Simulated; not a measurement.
**Geometry relaxation, with input and output: CH₇BOSi (part 2 of 2)**

Continued. System: CH₇BOSi, SMILES CB(O)[SiH3]. Method: RKS PBE0-D4/def2-TZVP. The geometry: PBE-D4/def2-SVP start.

Geometry of the input (Å):
```
C  -1.2631  1.0338  0.2829
B  -0.2735  -0.1767  0.4577
O  -0.4825  -1.0233  1.5114
Si 1.2830  -0.4898  -0.8457
H  -0.7104  1.9902  0.4173
H  -1.6712  1.0759  -0.7497
H  -2.1038  1.0118  1.0056
H  0.1784  -1.7383  1.5614
H  2.1933  -1.6059  -0.3778
H  2.1360  0.7419  -1.0264
H  0.7794  -0.8768  -2.2161
```

## Trajectory as extended XYZ, continued
```
11
Properties=species:S:1:pos:R:3:forces:R:3 step=4 energy=-11747.24987
C    -1.2562    1.0278    0.2792   -0.0024  -0.0131  -0.0054
B    -0.2719   -0.1748    0.4461    0.0208   0.0303   0.0363
O    -0.4700   -1.0118    1.4984   -0.0078  -0.0022  -0.0358
Si    1.2813   -0.4877   -0.8449   -0.0155  -0.0095  -0.0087
H    -0.7126    1.9712    0.4049    0.0103   0.0129   0.0006
H    -1.6720    1.0643   -0.7325   -0.0094   0.0009  -0.0175
H    -2.0773    1.0054    0.9988   -0.0134  -0.0014   0.0127
H     0.1729   -1.7230    1.5529    0.0098  -0.0160   0.0257
H     2.1682   -1.5959   -0.3770    0.0028  -0.0091   0.0033
H     2.1253    0.7292   -1.0080    0.0024   0.0089   0.0047
H     0.7780   -0.8618   -2.1973    0.0024  -0.0017  -0.0158
11
Properties=species:S:1:pos:R:3:forces:R:3 step=5 energy=-11747.25031
C    -1.2581    1.0264    0.2785   -0.0032   0.0086  -0.0065
B    -0.2679   -0.1710    0.4490    0.0013  -0.0108   0.0138
O    -0.4675   -1.0095    1.4998    0.0016   0.0046  -0.0069
Si    1.2820   -0.4875   -0.8460   -0.0015   0.0026   0.0001
H    -0.7187    1.9744    0.3910    0.0008  -0.0006  -0.0036
H    -1.6798    1.0495   -0.7318   -0.0037   0.0031  -0.0014
H    -2.0758    1.0073    1.0028    0.0023  -0.0045   0.0015
H     0.1765   -1.7192    1.5626    0.0032  -0.0016   0.0014
H     2.1575   -1.6091   -0.3873   -0.0011  -0.0012  -0.0003
H     2.1379    0.7239   -0.9934    0.0001  -0.0022   0.0021
H     0.7795   -0.8423   -2.2047    0.0002   0.0020  -0.0003
11
Properties=species:S:1:pos:R:3:forces:R:3 step=6 energy=-11747.25043
C    -1.2598    1.0250    0.2771   -0.0045   0.0108  -0.0065
B    -0.2668   -0.1698    0.4499    0.0040  -0.0162  -0.0003
O    -0.4643   -1.0068    1.5019   -0.0039   0.0033   0.0108
Si    1.2822   -0.4873   -0.8463    0.0033   0.0038   0.0005
H    -0.7220    1.9753    0.3788   -0.0029  -0.0065  -0.0032
H    -1.6881    1.0395   -0.7310    0.0004   0.0015   0.0071
H    -2.0731    1.0089    1.0066    0.0050  -0.0019  -0.0025
H     0.1802   -1.7160    1.5685    0.0021   0.0058  -0.0106
H     2.1489   -1.6188   -0.3945   -0.0027   0.0019  -0.0025
H     2.1475    0.7194   -0.9808   -0.0018  -0.0055   0.0013
H     0.7809   -0.8265   -2.2096    0.0010   0.0030   0.0057
11
Properties=species:S:1:pos:R:3:forces:R:3 step=7 energy=-11747.25054
C    -1.2623    1.0229    0.2747   -0.0035   0.0091  -0.0053
B    -0.2659   -0.1690    0.4506    0.0072  -0.0121  -0.0129
O    -0.4596   -1.0025    1.5057   -0.0119  -0.0006   0.0251
Si    1.2825   -0.4870   -0.8460    0.0077   0.0017  -0.0039
H    -0.7258    1.9755    0.3616   -0.0065  -0.0106  -0.0018
H    -1.7001    1.0262   -0.7297    0.0048  -0.0013   0.0139
H    -2.0690    1.0116    1.0117    0.0061   0.0018  -0.0057
H     0.1853   -1.7111    1.5752    0.0029   0.0102  -0.0179
H     2.1375   -1.6320   -0.4050   -0.0048   0.0059  -0.0031
H     2.1599    0.7130   -0.9628   -0.0039  -0.0081   0.0011
H     0.7830   -0.8047   -2.2154    0.0019   0.0040   0.0106
11
Properties=species:S:1:pos:R:3:forces:R:3 step=8 energy=-11747.25066
C    -1.2650    1.0201    0.2717   -0.0009   0.0082  -0.0036
B    -0.2650   -0.1686    0.4514    0.0050  -0.0027  -0.0179
O    -0.4541   -0.9973    1.5109   -0.0144  -0.0034   0.0277
Si    1.2827   -0.4869   -0.8457    0.0102   0.0006  -0.0067
H    -0.7297    1.9748    0.3414   -0.0100  -0.0139  -0.0010
H    -1.7136    1.0102   -0.7280    0.0080  -0.0030   0.0175
H    -2.0642    1.0153    1.0172    0.0065   0.0041  -0.0080
H     0.1918   -1.7047    1.5815    0.0037   0.0091  -0.0178
H     2.1240   -1.6469   -0.4170   -0.0069   0.0093  -0.0060
H     2.1739    0.7054   -0.9412   -0.0070  -0.0116   0.0003
H     0.7848   -0.7787   -2.2217    0.0056   0.0034   0.0153
11
Properties=species:S:1:pos:R:3:forces:R:3 step=9 energy=-11747.25075
C    -1.2677    1.0177    0.2696    0.0011   0.0124  -0.0054
B    -0.2647   -0.1681    0.4526    0.0001   0.0040  -0.0097
O    -0.4498   -0.9924    1.5165   -0.0094  -0.0040   0.0151
Si    1.2827   -0.4866   -0.8447    0.0186  -0.0045  -0.0196
H    -0.7335    1.9742    0.3236   -0.0132  -0.0186  -0.0016
H    -1.7251    0.9955   -0.7261    0.0096  -0.0023   0.0202
H    -2.0604    1.0198    1.0220    0.0082   0.0030  -0.0096
H     0.1973   -1.6988    1.5856    0.0029   0.0046  -0.0096
H     2.1128   -1.6599   -0.4297   -0.0099   0.0134  -0.0008
H     2.1861    0.6981   -0.9225   -0.0114  -0.0138   0.0023
H     0.7879   -0.7565   -2.2263    0.0033   0.0057   0.0187
11
Properties=species:S:1:pos:R:3:forces:R:3 step=10 energy=-11747.25078
C    -1.2686    1.0156    0.2678   -0.0014   0.0188  -0.0053
B    -0.2638   -0.1681    0.4529   -0.0026   0.0068  -0.0017
O    -0.4462   -0.9899    1.5195   -0.0016  -0.0015   0.0005
Si    1.2831   -0.4866   -0.8447    0.0045   0.0028  -0.0041
H    -0.7356    1.9736    0.3085   -0.0140  -0.0220  -0.0024
H    -1.7334    0.9831   -0.7243    0.0091  -0.0008   0.0203
H    -2.0561    1.0240    1.0256    0.0082   0.0012  -0.0099
H     0.2025   -1.6951    1.5861    0.0005  -0.0007  -0.0004
H     2.1030   -1.6687   -0.4343   -0.0065   0.0122  -0.0116
H     2.1938    0.6935   -0.9073   -0.0091  -0.0168  -0.0023
H     0.7869   -0.7385   -2.2291    0.0129   0.0000   0.0170
11
Properties=species:S:1:pos:R:3:forces:R:3 step=11 energy=-11747.25084
C    -1.2690    1.0158    0.2682   -0.0008   0.0176  -0.0041
B    -0.2641   -0.1675    0.4536   -0.0037   0.0013   0.0014
O    -0.4467   -0.9900    1.5197    0.0020   0.0011  -0.0049
Si    1.2830   -0.4862   -0.8440    0.0105   0.0005  -0.0086
H    -0.7366    1.9739    0.3056   -0.0106  -0.0172  -0.0021
H    -1.7354    0.9807   -0.7229    0.0064  -0.0008   0.0150
H    -2.0553    1.0257    1.0271    0.0064  -0.0001  -0.0072
H     0.2022   -1.6952    1.5854   -0.0008  -0.0014   0.0019
H     2.1027   -1.6689   -0.4365   -0.0059   0.0066  -0.0033
H     2.1956    0.6920   -0.9066   -0.0080  -0.0088   0.0004
H     0.7892   -0.7374   -2.2290    0.0044   0.0013   0.0116
11
Properties=species:S:1:pos:R:3:forces:R:3 step=12 energy=-11747.25088
C    -1.2686    1.0167    0.2689    0.0013  -0.0031  -0.0005
B    -0.2640   -0.1671    0.4534    0.0006   0.0025  -0.0013
O    -0.4480   -0.9913    1.5177   -0.0012  -0.0023   0.0031
Si    1.2840   -0.4856   -0.8433   -0.0002   0.0013  -0.0007
H    -0.7367    1.9745    0.2994    0.0003   0.0015  -0.0008
H    -1.7392    0.9765   -0.7196   -0.0007   0.0001  -0.0006
H    -2.0518    1.0292    1.0305    0.0001   0.0004   0.0010
H     0.2001   -1.6972    1.5831   -0.0004  -0.0007   0.0002
H     2.1032   -1.6681   -0.4360   -0.0008   0.0002   0.0003
H     2.1957    0.6924   -0.9056    0.0006   0.0005  -0.0001
H     0.7908   -0.7369   -2.2277    0.0004  -0.0004  -0.0007
11
Properties=species:S:1:pos:R:3:forces:R:3 step=13 energy=-11747.25089
C    -1.2689    1.0163    0.2686    0.0017  -0.0036   0.0028
B    -0.2634   -0.1666    0.4540   -0.0039   0.0009  -0.0045
O    -0.4477   -0.9911    1.5182    0.0019  -0.0002  -0.0003
Si    1.2844   -0.4846   -0.8430   -0.0001  -0.0010   0.0041
H    -0.7378    1.9746    0.2897    0.0012   0.0038  -0.0006
H    -1.7451    0.9692   -0.7169   -0.0011  -0.0003  -0.0021
H    -2.0480    1.0328    1.0343   -0.0011   0.0008   0.0014
H     0.2002   -1.6973    1.5829   -0.0004  -0.0011   0.0013
H     2.0993   -1.6709   -0.4384    0.0021  -0.0017   0.0004
H     2.1997    0.6906   -0.8998    0.0018   0.0024  -0.0001
H     0.7929   -0.7300   -2.2289   -0.0021   0.0000  -0.0024
11
Properties=species:S:1:pos:R:3:forces:R:3 step=14 energy=-11747.25091
C    -1.2696    1.0156    0.2680   -0.0001  -0.0013   0.0011
B    -0.2634   -0.1665    0.4542   -0.0002   0.0021   0.0004
O    -0.4472   -0.9906    1.5188    0.0021  -0.0005  -0.0047
Si    1.2854   -0.4837   -0.8420   -0.0024  -0.0012   0.0039
H    -0.7391    1.9745    0.2732   -0.0003   0.0003  -0.0003
H    -1.7558    0.9574   -0.7122   -0.0002   0.0002   0.0011
H    -2.0414    1.0394    1.0410    0.0002   0.0008  -0.0010
H     0.2003   -1.6973    1.5825   -0.0010  -0.0004   0.0026
H     2.0947   -1.6755   -0.4429    0.0022  -0.0028   0.0009
H     2.2058    0.6879   -0.8896    0.0017   0.0036   0.0002
H     0.7959   -0.7183   -2.2304   -0.0020  -0.0006  -0.0041
11
Properties=species:S:1:pos:R:3:forces:R:3 step=15 energy=-11747.25091
C    -1.2696    1.0156    0.2679    0.0004   0.0017  -0.0002
B    -0.2631   -0.1662    0.4544   -0.0016  -0.0023  -0.0013
O    -0.4478   -0.9912    1.5181    0.0030   0.0013  -0.0010
Si    1.2860   -0.4834   -0.8415   -0.0017   0.0019   0.0033
H    -0.7395    1.9747    0.2651   -0.0020  -0.0023   0.0000
H    -1.7609    0.9518   -0.7096    0.0010   0.0002   0.0031
H    -2.0378    1.0430    1.0445    0.0012   0.0005  -0.0022
H     0.1998   -1.6977    1.5824   -0.0020  -0.0007   0.0007
H     2.0934   -1.6774   -0.4447    0.0009  -0.0013   0.0005
H     2.2080    0.6873   -0.8851    0.0017   0.0016  -0.0006
H     0.7971   -0.7135   -2.2309   -0.0009  -0.0006  -0.0022
```

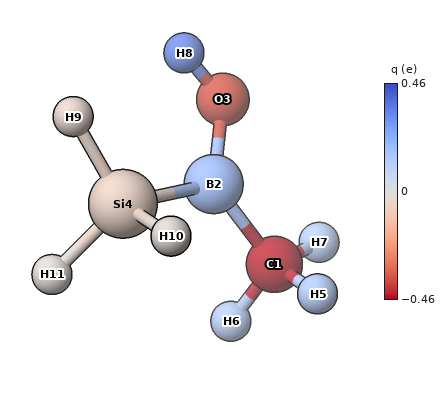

Mulliken charges, as the colour of each atom (ball-and-stick view, seen at a tilt; atoms are numbered from 1 in the order of the input). By element: C −0.44, B +0.19, O −0.37, Si −0.06 and H −0.04 to +0.33 e.

The PBE0-D4/def2-TZVP relaxation behind this (11 atoms in its input) took 63 s of wall time on 2 threads of Intel Xeon Platinum 8259CL. Command: `dft run in.yaml --threads 2 --pin off --events-out ev --progress --plain --max-ram 4352MiB`. The host was shared, so the time is rough. The program was a development build.
